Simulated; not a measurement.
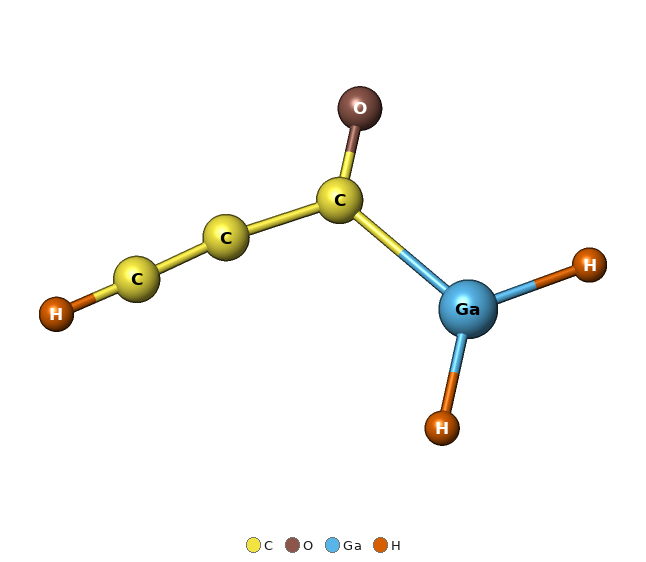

Starting geometry of the run.

Input file:

```yaml
crystal:
  periodic: [false, false, false]
  atoms:
    - {symbol: C, position_ang: [-0.605030, -0.824003, 2.034356]}
    - {symbol: C, position_ang: [0.016037, -0.158225, 1.245608]}
    - {symbol: C, position_ang: [0.657428, 0.564789, 0.170764]}
    - {symbol: O, position_ang: [1.562880, 1.347880, 0.363826]}
    - {symbol: Ga, position_ang: [-0.015978, 0.226047, -1.729674]}
    - {symbol: H, position_ang: [-1.138082, -1.401383, 2.753839]}
    - {symbol: H, position_ang: [0.711092, 1.030118, -2.857174]}
    - {symbol: H, position_ang: [-1.188356, -0.785233, -1.981544]}
basis:
  gaussian: {orbitals: def2-SVP}
hamiltonian: {xc: {name: PBE}, dispersion: d4}
md: {timestep: 0.5 fs, n_steps: 30, ensemble: nvt_langevin, temperature: 500, initial_velocities: maxwell_boltzmann, friction: 0.01, seed: 609}
```

Command:

```sh
dft run in.yaml --threads 4 --pin off --events-out ev --progress --plain --max-ram 10444MiB
```

Result (its end):

```
mean field -57556.43022043 eV, -2115.1597974513 hartree, gradient 1.1e-5 eV, S^2 0.000000; 1 other end points of the search recorded, 0 dependent functions left out
the calculation of the forces begins
reference -57556.43025896 eV, -2115.1597988673 hartree; 30, 30 occupied and 73, 73 virtual orbitals, 1146 factors
md step    30: t =    15.00 fs  T =   320.3 K  F+E_penalty+E_count = -57556.60387353 eV  E_kin = 0.331223 eV  (29 SCF iters, 3 dispersion substeps)
Total energy: -57556.60391206 eV, -2115.1661805007 hartree
Atom 0 at    -0.530445    -0.871049     2.026719 Å, force    -0.683402    -1.650710     1.896657 eV/Å
Atom 1 at     0.067412    -0.276146     1.168794 Å, force     1.785333     2.196377    -1.958092 eV/Å
Atom 2 at     0.710189     0.535311     0.126506 Å, force     0.091082     0.078981     0.915903 eV/Å
Atom 3 at     1.588743     1.382838     0.351774 Å, force    -0.778112    -0.846844    -0.228029 eV/Å
Atom 4 at    -0.037821     0.230934    -1.716301 Å, force    -1.418195    -1.234329    -0.728736 eV/Å
Atom 5 at    -0.764074    -1.490168     2.879134 Å, force    -0.494569    -0.015584     0.077048 eV/Å
Atom 6 at     0.528736     1.172449    -2.780970 Å, force     0.309023     0.483686    -0.614370 eV/Å
Atom 7 at    -1.296730    -0.908326    -2.208546 Å, force     1.188840     0.988423     0.639618 eV/Å
Dipole moment:    -0.250860    -0.334234     0.162482 e Å
```

The run converged.

Timing: the run behind this (8 atoms in its input) took 22 s on 4 threads of Arm Neoverse V2. The host was shared, and the program was a development build.
